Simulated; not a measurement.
# La on Pd(111): change of the work function, part 2 of 4

How does La on the fcc site change the work function of Pd(111) as the layer fills?

Plane-wave DFT, PBE, built-in PAW.

So far, work function, upper face (eV): step 2 (the clean slab) 5.27.

### 3. Adsorbate added, k-mesh 4×4×1, coverage 0.111 ML

System of this step: La/Pd(111). The cell holds 37 atoms: 36 Pd and 1 La. Its edges and angles: a = 8.252 Å, b = 8.252 Å, c = 28.034 Å, α = 90.0°, β = 90.0°, γ = 60.0°. Vacuum lies along c.

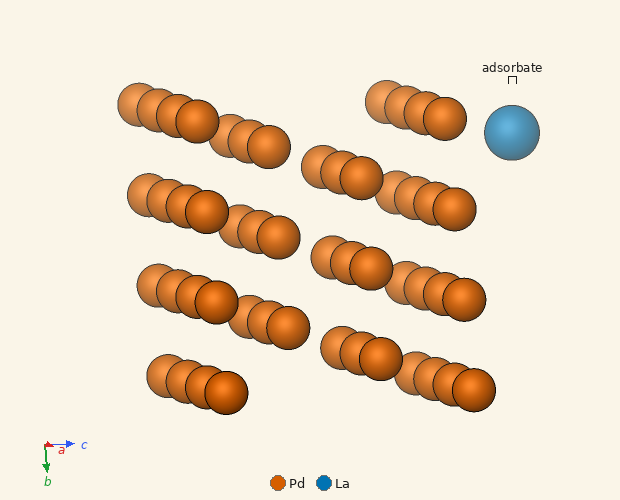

The cell of this step (palladium orange, lanthanum blue). Some periodic images of atoms are drawn too.

The clean slab as it ended is repeated in the plane and the adsorbate is set on one face; the cell's size fixes the coverage, and the k-mesh shrinks with it to keep the sampling density about even. Adsorbate and upper layers relax, since the dipole depends on the height.

Contents of input.yaml:

```yaml
crystal:
  lattice:
    - [8.2519361365, 0.0, 0.0]
    - [4.1259680682, 7.1463863246, 0.0]
    - [0.0, 0.0, 28.034020596]
  atoms:
    - { symbol: Pd, position: [0.0, 0.0, 0.3210385028] }
    - { symbol: Pd, position: [0.1111111111, 0.1111111111, 0.4011516118] }
    - { symbol: Pd, position: [0.2222222222, 0.2222222222, 0.4829804822] }
    - { symbol: Pd, position: [0.0, 0.0, 0.565156906] }
    - { symbol: Pd, position: [0.0, 0.3333333333, 0.3210385028] }
    - { symbol: Pd, position: [0.1111111111, 0.4444444444, 0.4011516118] }
    - { symbol: Pd, position: [0.2222222222, 0.5555555556, 0.4829804822] }
    - { symbol: Pd, position: [0.0, 0.3333333333, 0.565156906] }
    - { symbol: Pd, position: [0.0, 0.6666666667, 0.3210385028] }
    - { symbol: Pd, position: [0.1111111111, 0.7777777778, 0.4011516118] }
    - { symbol: Pd, position: [0.2222222222, 0.8888888889, 0.4829804822] }
    - { symbol: Pd, position: [0.0, 0.6666666667, 0.565156906] }
    - { symbol: Pd, position: [0.3333333333, 0.0, 0.3210385028] }
    - { symbol: Pd, position: [0.4444444444, 0.1111111111, 0.4011516118] }
    - { symbol: Pd, position: [0.5555555556, 0.2222222222, 0.4829804822] }
    - { symbol: Pd, position: [0.3333333333, 0.0, 0.565156906] }
    - { symbol: Pd, position: [0.3333333333, 0.3333333333, 0.3210385028] }
    - { symbol: Pd, position: [0.4444444444, 0.4444444444, 0.4011516118] }
    - { symbol: Pd, position: [0.5555555556, 0.5555555556, 0.4829804822] }
    - { symbol: Pd, position: [0.3333333333, 0.3333333333, 0.565156906] }
    - { symbol: Pd, position: [0.3333333333, 0.6666666667, 0.3210385028] }
    - { symbol: Pd, position: [0.4444444444, 0.7777777778, 0.4011516118] }
    - { symbol: Pd, position: [0.5555555556, 0.8888888889, 0.4829804822] }
    - { symbol: Pd, position: [0.3333333333, 0.6666666667, 0.565156906] }
    - { symbol: Pd, position: [0.6666666667, 0.0, 0.3210385028] }
    - { symbol: Pd, position: [0.7777777778, 0.1111111111, 0.4011516118] }
    - { symbol: Pd, position: [0.8888888889, 0.2222222222, 0.4829804822] }
    - { symbol: Pd, position: [0.6666666667, 0.0, 0.565156906] }
    - { symbol: Pd, position: [0.6666666667, 0.3333333333, 0.3210385028] }
    - { symbol: Pd, position: [0.7777777778, 0.4444444444, 0.4011516118] }
    - { symbol: Pd, position: [0.8888888889, 0.5555555556, 0.4829804822] }
    - { symbol: Pd, position: [0.6666666667, 0.3333333333, 0.565156906] }
    - { symbol: Pd, position: [0.6666666667, 0.6666666667, 0.3210385028] }
    - { symbol: Pd, position: [0.7777777778, 0.7777777778, 0.4011516118] }
    - { symbol: Pd, position: [0.8888888889, 0.8888888889, 0.4829804822] }
    - { symbol: Pd, position: [0.6666666667, 0.6666666667, 0.565156906] }
    - { symbol: La, position: [0.1111111111, 0.1111111111, 0.6789614972] }
kpoints:
  mp_grid: { grid: [4, 4, 1] }
hamiltonian:
  xc: pbe
scf:
  occupations: { method: fermi_dirac, width: 0.1 }
  convergence: { dr2_threshold: 1.0e-08 }
efield:
  axis: 3
  dipole_correction: true
  ramp_position: 0.97
  ramp_width: 0.06
relax:
  f_tol: 0.02
  max_steps: 60
  constraints:
    - { sites: [0, 1, 4, 5, 8, 9, 12, 13, 16, 17, 20, 21, 24, 25, 28, 29, 32, 33] }
output:
  write_potential: true
  write_density: true
  volumetric_format: npy
```

The run is started by

```sh
$ dft run input.yaml --threads 4 --pin off --max-ram 16384MiB --backend cpu --events-out ev --progress --plain --runs-dir out
```

Numbers of over 12 decimals in the logs are rounded to 6 here.

What it wrote:

```text
[...]
Crystal: 37 atoms, lattice volume = 1653.209 Å³
Basis set: ecut = 420 eV, 32355 PW (Γ), exchange–correlation on 120×120×384 points (8 copies of the dense FFT grid, shifted against one another)
Bands: 396, of which v1, the nominal top of the filled ones, is band 330 counted from 1 (329 counted from 0)
Symmetry: 6 space group operations
[...]
k-points: 4 of 16 (time reversal used)
[...]
SCF iter   1: F=—  HF=-257264.682658 eV  |F-HF|=—  |Δ(HF+E_count)|=         —  Δρ=7.39e-2  dr2=4.02e2  ethr=1.77e-3  p=0.973 e·Å  D=1.07e-1 V/Å  ΔV_dip=-2.99 eV  dr2_dipole=8.26e1  V_vac-E_F(+/−)=1.97/4.95 eV  ⟨swp⟩=7.0  Hψ=6238  notcnv=0  defer=62
[...]
SCF iter  25: F=-257263.449605 eV  HF=-257263.449605 eV  |F-HF|=2.39e-9  |Δ(HF+E_count)|=   1.92e-9  Δρ=9.81e-8  dr2=8.06e-10  ethr=1.52e-12  p=0.887 e·Å  D=9.71e-2 V/Å  ΔV_dip=-2.72 eV  dr2_dipole=1.28e-10  V_vac-E_F(+/−)=2.52/5.24 eV  ⟨swp⟩=8.0  Hψ=8863  notcnv=0
SCF 1 converged in 25 iterations: F = -257263.449605 eV  dr2 = 8.06e-10
[...]
relax step   1: F+E_penalty+E_count = -257263.44960512 eV  Δ(F+E_penalty+E_count) = +0.000e0 eV  max|allowed force component| = 3.260e0 eV/Å  Δτ_max = 0.0000 Å  (25 SCF iters, accepted)
[...]
SCF iter  12: F=-257264.235339 eV  HF=-257264.235339 eV  |F-HF|=2.85e-9  |Δ(HF+E_count)|=   2.13e-8  Δρ=3.88e-7  dr2=5.45e-9  ethr=1.52e-12  p=0.931 e·Å  D=1.02e-1 V/Å  ΔV_dip=-2.86 eV  dr2_dipole=5.19e-11  V_vac-E_F(+/−)=2.39/5.24 eV  ⟨swp⟩=8.2  Hψ=9467  notcnv=0
SCF 2 converged in 12 iterations: F = -257264.235339 eV  dr2 = 5.45e-9
[...]
relax step   2: F+E_penalty+E_count = -257264.23533903 eV  Δ(F+E_penalty+E_count) = -7.857e-1 eV  max|allowed force component| = 3.621e0 eV/Å  Δτ_max = 0.1949 Å  (12 SCF iters, accepted)
SCF iter   1: F=—  HF=-257265.101915 eV  |F-HF|=—  |Δ(HF+E_count)|=         —  Δρ=2.58e-3  dr2=1.19e-1  ethr=2.93e-4  p=0.931 e·Å  D=1.02e-1 V/Å  ΔV_dip=-2.86 eV  dr2_dipole=5.58e-3  V_vac-E_F(+/−)=2.39/5.25 eV  ⟨swp⟩=5.0  Hψ=4050  notcnv=0  defer=91
[...]
SCF iter  12: F=-257265.092445 eV  HF=-257265.092445 eV  |F-HF|=2.12e-8  |Δ(HF+E_count)|=   1.03e-8  Δρ=4.32e-7  dr2=5.65e-9  ethr=1.52e-12  p=0.968 e·Å  D=1.06e-1 V/Å  ΔV_dip=-2.97 eV  dr2_dipole=1.28e-10  V_vac-E_F(+/−)=2.27/5.24 eV  ⟨swp⟩=8.2  Hψ=9488  notcnv=0
SCF 3 converged in 12 iterations: F = -257265.092445 eV  dr2 = 5.65e-9
relax step   3: F+E_penalty+E_count = -257265.09244476 eV  Δ(F+E_penalty+E_count) = -8.571e-1 eV  max|allowed force component| = 3.774e0 eV/Å  Δτ_max = 0.1948 Å  (12 SCF iters, accepted)
[...]
relax step   4: F+E_penalty+E_count = -257265.88360543 eV  Δ(F+E_penalty+E_count) = -7.912e-1 eV  max|allowed force component| = 3.500e0 eV/Å  Δτ_max = 0.1949 Å  (12 SCF iters, accepted)
[...]
relax step   5: F+E_penalty+E_count = -257266.54412327 eV  Δ(F+E_penalty+E_count) = -6.605e-1 eV  max|allowed force component| = 2.288e0 eV/Å  Δτ_max = 0.1988 Å  (13 SCF iters, accepted)
[...]
relax step   6: F+E_penalty+E_count = -257266.84819108 eV  Δ(F+E_penalty+E_count) = -3.041e-1 eV  max|allowed force component| = 5.122e-1 eV/Å  Δτ_max = 0.1949 Å  (13 SCF iters, accepted)
[...]
relax step   7: F+E_penalty+E_count = -257266.92033998 eV  Δ(F+E_penalty+E_count) = -7.215e-2 eV  max|allowed force component| = 2.458e-1 eV/Å  Δτ_max = 0.2000 Å  (13 SCF iters, accepted)
[...]
relax step   8: F+E_penalty+E_count = -257266.93878021 eV  Δ(F+E_penalty+E_count) = -1.844e-2 eV  max|allowed force component| = 2.876e-2 eV/Å  Δτ_max = 0.0235 Å  (12 SCF iters, accepted)
SCF iter   1: F=—  HF=-257266.937002 eV  |F-HF|=—  |Δ(HF+E_count)|=         —  Δρ=2.23e-4  dr2=9.56e-4  ethr=1.01e-6  p=0.828 e·Å  D=9.06e-2 V/Å  ΔV_dip=-2.54 eV  dr2_dipole=8.13e-6  V_vac-E_F(+/−)=2.72/5.26 eV  ⟨swp⟩=2.5  Hψ=2677  notcnv=0  defer=111
[...]
SCF iter   9: F=-257266.939082 eV  HF=-257266.939082 eV  |F-HF|=2.24e-8  |Δ(HF+E_count)|=   3.91e-8  Δρ=4.73e-7  dr2=7.42e-9  ethr=1.52e-12  p=0.828 e·Å  D=9.06e-2 V/Å  ΔV_dip=-2.54 eV  dr2_dipole=1.47e-10  V_vac-E_F(+/−)=2.72/5.26 eV  ⟨swp⟩=8.0  Hψ=9244  notcnv=0
SCF 9 converged in 9 iterations: F = -257266.939082 eV  dr2 = 7.42e-9
relax step   9: F+E_penalty+E_count = -257266.93908218 eV  Δ(F+E_penalty+E_count) = -3.020e-4 eV  max|allowed force component| = 4.059e-3 eV/Å  Δτ_max = 0.0046 Å  (9 SCF iters, accepted)
NSCF: frozen V_eff on 4 k-points
[...]
WARN: The output density's exchange-correlation potential varies sharply where the density is thin. Do not read a vacuum level from v_tot or v_xc, or from such a field of the output density. On a cell that repeats whose density bears no net charge and no dipole along the vacuum's axis use v_es (v_loc + v_h of the components); under efield.dipole_correction with no amplitude use v_es + v_field, which holds any externa [...]
SCF converged after 9 iterations
Free energy (F): -257266.939082 eV
[...]
Internal energy: -257264.677651 eV  (E = F + TS)
E sigma→0 (E₀):  -257265.808367 eV
Entropy (-TS):   -2.261431 eV (-61.120 meV/atom)
Fermi energy:    4.027954 eV
Dipole field:    D = 0.090641 V/Å  (p = 0.828119 e·Å, saw-weighted, corrected)
Work function:   Φ+ = 2.7154 eV   Φ− = 5.2564 eV
[...]
--- Forces (eV/Å), atoms counted from 1 ---
  atom   1  Pd     0.00638856     0.00368844    -0.30892248
  atom   2  Pd     0.00000000     0.00000000     0.36520506
  atom   3  Pd     0.00165523     0.00095565     0.00107301
  atom   4  Pd    -0.00240852    -0.00139056    -0.00167109
  atom   5  Pd     0.00000000    -0.00737687    -0.30892248
  atom   6  Pd     0.01955684     0.01386701     0.31378746
  atom   7  Pd     0.00179698    -0.00103749     0.00089128
  atom   8  Pd    -0.00000000     0.00278112    -0.00167109
  atom   9  Pd    -0.00357882     0.00206623    -0.31142024
  atom  10  Pd    -0.00223077    -0.02387022     0.31378746
  atom  11  Pd     0.00000000    -0.00191129     0.00107301
  atom  12  Pd    -0.00021760     0.00012563     0.00041538
  atom  13  Pd    -0.00638856     0.00368844    -0.30892248
  atom  14  Pd     0.02178760     0.01000321     0.31378746
  atom  15  Pd    -0.00000000     0.00207498     0.00089128
  atom  16  Pd     0.00240852    -0.00139056    -0.00167109
  atom  17  Pd    -0.00247114    -0.00142671    -0.30326750
  atom  18  Pd     0.00000000     0.00000000     0.41583652
  atom  19  Pd    -0.00179698    -0.00103749     0.00089128
  atom  20  Pd    -0.00074611    -0.00043077    -0.00099227
  atom  21  Pd    -0.00000000     0.00285343    -0.30326750
  atom  22  Pd     0.00223077    -0.02387022     0.31378746
  atom  23  Pd     0.00134215    -0.00077489    -0.00069210
  atom  24  Pd    -0.00000000     0.00086154    -0.00099227
  atom  25  Pd     0.00000000    -0.00413247    -0.31142024
  atom  26  Pd    -0.02178760     0.01000321     0.31378746
  atom  27  Pd    -0.00165523     0.00095565     0.00107301
  atom  28  Pd     0.00000000    -0.00025126     0.00041538
  atom  29  Pd     0.00247114    -0.00142671    -0.30326750
  atom  30  Pd    -0.01955684     0.01386701     0.31378746
  atom  31  Pd    -0.00000000     0.00154978    -0.00069210
  atom  32  Pd     0.00074611    -0.00043077    -0.00099227
  atom  33  Pd     0.00357882     0.00206623    -0.31142024
  atom  34  Pd     0.00000000     0.00000000     0.10591543
  atom  35  Pd    -0.00134215    -0.00077489    -0.00069210
  atom  36  Pd     0.00021760     0.00012563     0.00041538
  atom  37  La    -0.00000000    -0.00000000     0.00405868
  max |Σ_I F_I| component: 1.75e-5 eV/Å
--- Band table (eV) ---
  k-point 0: bands = [... 326 lower, 3.7487, 3.7742, 3.7742, 3.7853, 3.7890, 3.7919, 3.7935, 3.7935, ... 62 higher]
  k-point 1: bands = [... 326 lower, 3.8721, 3.8994, 3.9131, 3.9484, 4.0075, 4.0110, 4.0215, 4.0388, ... 62 higher]
  k-point 2: bands = [... 326 lower, 3.9646, 3.9741, 4.0100, 4.0474, 4.1021, 4.1611, 4.1681, 4.1716, ... 62 higher]
  k-point 3: bands = [... 326 lower, 3.9697, 4.0116, 4.0209, 4.0426, 4.0578, 4.0714, 4.1714, 4.1799, ... 62 higher]
--- Relaxed structure (9 steps of the walk, 9 accepted, 0 SCFs on fresh bases) ---
  F+E_penalty+E_count = -257266.93908218 eV   max|allowed force component| = 4.059e-3 eV/Å
  atoms:
    - { symbol: Pd, position: [1.1111113280699722e-11, 1.1111113280699718e-11, 0.3210385028] }
    - { symbol: Pd, position: [0.111111, 0.111111, 0.4011516118] }
    - { symbol: Pd, position: [0.222558, 0.222558, 0.483185] }
    - { symbol: Pd, position: [-0.003427, -0.003427, 0.566144] }
    - { symbol: Pd, position: [1.1111112030448567e-11, 0.333333, 0.3210385028] }
    - { symbol: Pd, position: [0.111111, 0.444444, 0.4011516118] }
    - { symbol: Pd, position: [0.222347, 0.555493, 0.483936] }
    - { symbol: Pd, position: [-0.003427, 0.340187, 0.566144] }
    - { symbol: Pd, position: [-2.2222224060897133e-11, 0.666667, 0.3210385028] }
    - { symbol: Pd, position: [0.111111, 0.777778, 0.4011516118] }
    - { symbol: Pd, position: [0.222558, 0.888217, 0.483185] }
    - { symbol: Pd, position: [-0.00022213, 0.666778, 0.566636] }
    - { symbol: Pd, position: [0.333333, 1.1111113280699718e-11, 0.3210385028] }
    - { symbol: Pd, position: [0.444444, 0.111111, 0.4011516118] }
    - { symbol: Pd, position: [0.555493, 0.222347, 0.483936] }
    - { symbol: Pd, position: [0.340187, -0.003427, 0.566144] }
    - { symbol: Pd, position: [0.333333, 0.333333, 0.3210385028] }
    - { symbol: Pd, position: [0.444444, 0.444444, 0.4011516118] }
    - { symbol: Pd, position: [0.555493, 0.555493, 0.483936] }
    - { symbol: Pd, position: [0.333801, 0.333801, 0.567282] }
    - { symbol: Pd, position: [0.333333, 0.666667, 0.3210385028] }
    - { symbol: Pd, position: [0.444444, 0.777778, 0.4011516118] }
    - { symbol: Pd, position: [0.556796, 0.888269, 0.482964] }
    - { symbol: Pd, position: [0.333801, 0.665731, 0.567282] }
    - { symbol: Pd, position: [0.666667, -2.22222043069289e-11, 0.3210385028] }
    - { symbol: Pd, position: [0.777778, 0.111111, 0.4011516118] }
    - { symbol: Pd, position: [0.888217, 0.222558, 0.483185] }
    - { symbol: Pd, position: [0.666778, -0.00022213, 0.566636] }
    - { symbol: Pd, position: [0.666667, 0.333333, 0.3210385028] }
    - { symbol: Pd, position: [0.777778, 0.444444, 0.4011516118] }
    - { symbol: Pd, position: [0.888269, 0.556796, 0.482964] }
    - { symbol: Pd, position: [0.665731, 0.333801, 0.567282] }
    - { symbol: Pd, position: [0.666667, 0.666667, 0.3210385028] }
    - { symbol: Pd, position: [0.777778, 0.777778, 0.4011516118] }
    - { symbol: Pd, position: [0.888269, 0.888269, 0.482964] }
    - { symbol: Pd, position: [0.666778, 0.666778, 0.566636] }
    - { symbol: La, position: [0.111111, 0.111111, 0.637806] }
```

Wall time 25 min (4 threads of Arm Neoverse V1, shared host); peak memory 11 GiB; 72 min of CPU time.

Step by step:

```tsv
step	energy less that of the first step (eV)	largest force component (eV/Å)
1	0.0000	3.2604
2	-0.7857	3.6214
3	-1.6428	3.7742
4	-2.4340	3.5003
5	-3.0945	2.2880
6	-3.3986	0.5122
7	-3.4707	0.2458
8	-3.4892	0.0288
9	-3.4895	0.0041
```

The run keeps the 6 symmetry operations that it works with, so distortions that break them were not tested.

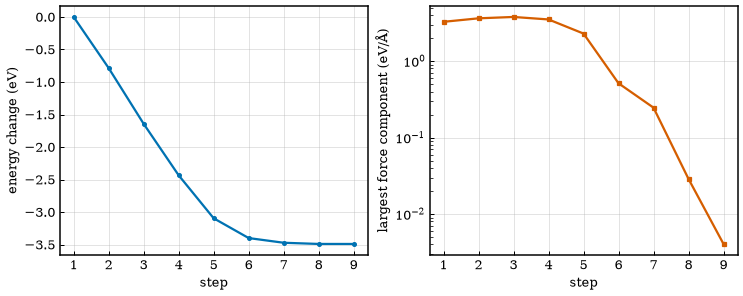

Energy and largest force along the relaxation.

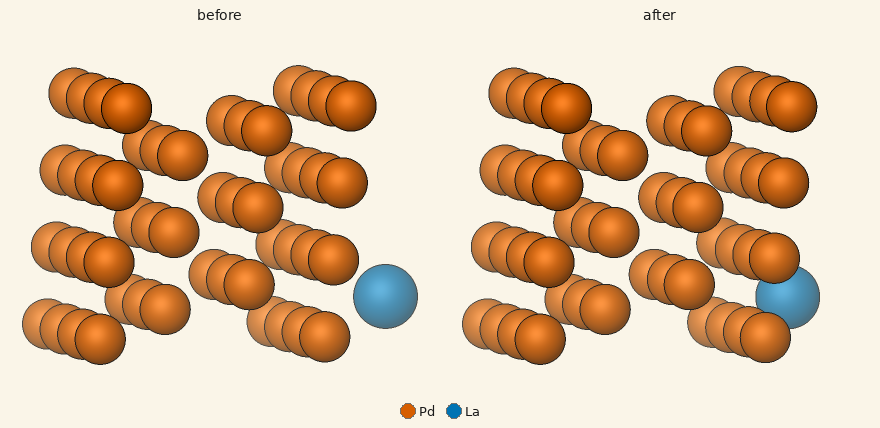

Before and after, at one scale.

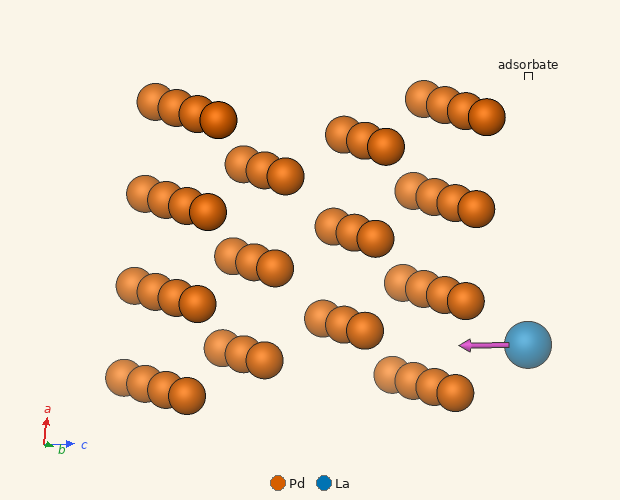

Displacements in the relaxation, exaggerated; the longest in the cell stands for 1.15 Å. Some periodic images of atoms are drawn too.

The atoms that moved most (Å):

```tsv
atom	dx	dy	dz	length
La37	0.000	0.000	-1.154	1.154
Pd24	0.000	-0.007	0.060	0.060
Pd32	-0.006	0.003	0.060	0.060
Pd20	0.006	0.003	0.060	0.060
Pd16	0.042	-0.024	0.028	0.056
Pd4	-0.042	-0.024	0.028	0.056
Pd8	0.000	0.049	0.028	0.056
Pd36	0.001	0.001	0.041	0.041
```

The relaxed structure:

```xyz
37
Lattice="8.2519 0.0000 0.0000 4.1260 7.1464 0.0000 0.0000 0.0000 28.0340" Properties=species:S:1:pos:R:3
Pd    0.0000    0.0000    9.0000
Pd    1.3753    0.7940   11.2459
Pd    2.7548    1.5905   13.5456
Pd   -0.0424   -0.0245   15.8713
Pd    1.3753    2.3821    9.0000
Pd    2.7506    3.1762   11.2459
Pd    4.1267    3.9698   13.5667
Pd    1.3753    2.4311   15.8713
Pd    2.7506    4.7643    9.0000
Pd    4.1260    5.5583   11.2459
Pd    5.5013    6.3475   13.5456
Pd    2.7493    4.7651   15.8851
Pd    2.7506    0.0000    9.0000
Pd    4.1260    0.7940   11.2459
Pd    5.5013    1.5890   13.5667
Pd    2.7931   -0.0245   15.8713
Pd    4.1260    2.3821    9.0000
Pd    5.5013    3.1762   11.2459
Pd    6.8758    3.9698   13.5667
Pd    4.1318    2.3855   15.9032
Pd    5.5013    4.7643    9.0000
Pd    6.8766    5.5583   11.2459
Pd    8.2596    6.3479   13.5394
Pd    5.5013    4.7576   15.9032
Pd    5.5013    0.0000    9.0000
Pd    6.8766    0.7940   11.2459
Pd    8.2478    1.5905   13.5456
Pd    5.5013   -0.0016   15.8851
Pd    6.8766    2.3821    9.0000
Pd    8.2519    3.1762   11.2459
Pd    9.6273    3.9791   13.5394
Pd    6.8708    2.3855   15.9032
Pd    8.2519    4.7643    9.0000
Pd    9.6273    5.5583   11.2459
Pd   10.9949    6.3479   13.5394
Pd    8.2533    4.7651   15.8851
La    1.3753    0.7940   17.8803
```

This step gave:

```yaml
energy_at_zero_smearing: -257265.8084 eV
work_function_upper_face: 2.715 eV
work_function_lower_face: 5.256 eV
dipole_along_the_normal: 0.8281 e·Å
step_between_the_vacuum_levels: -2.541 eV
```

Running mean over 2.246 Å of the planar mean; the ramp of the sawtooth is left out. Electron's electrostatic potential energy less the Fermi level against z:

```tsv
z (Å)	electron's electrostatic potential energy less the Fermi level (eV)
4	5.26
6	5.20
8	-3.10
10	-8.47
12	-8.15
14	-8.21
16	-8.46
18	1.10
20	2.56
22	2.71
24	2.72
```

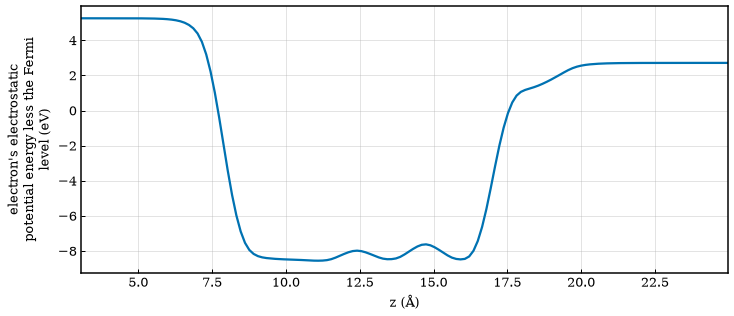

Electron's electrostatic potential energy less the Fermi level against z.

The relaxation took 9 steps and lowered the energy by 3.5 eV; the largest force on the free atoms ends at 0.0041 eV/Å.

The covered face has 2.72 eV, -2.55 eV against the clean one; the bare back face has moved by +0.01 eV, a measure of how thin the slab is.

(Continued in part 3 of 4.)

[Logs are printed without paths, hosts, clocks, repeated set-up lines and the standing remarks that a program may print on its own settings, such as how far it seeks lower states.]

[Hosts, paths, dates, database ids (printed as entryN), source tags and the programs' standing remarks are cut or masked in the printed files.]

[Maps of the electrostatic potential energy from the program leave out the sawtooth potential of an applied field or a dipole correction, so their vacuum need not be flat; planar profiles and work functions include it.]
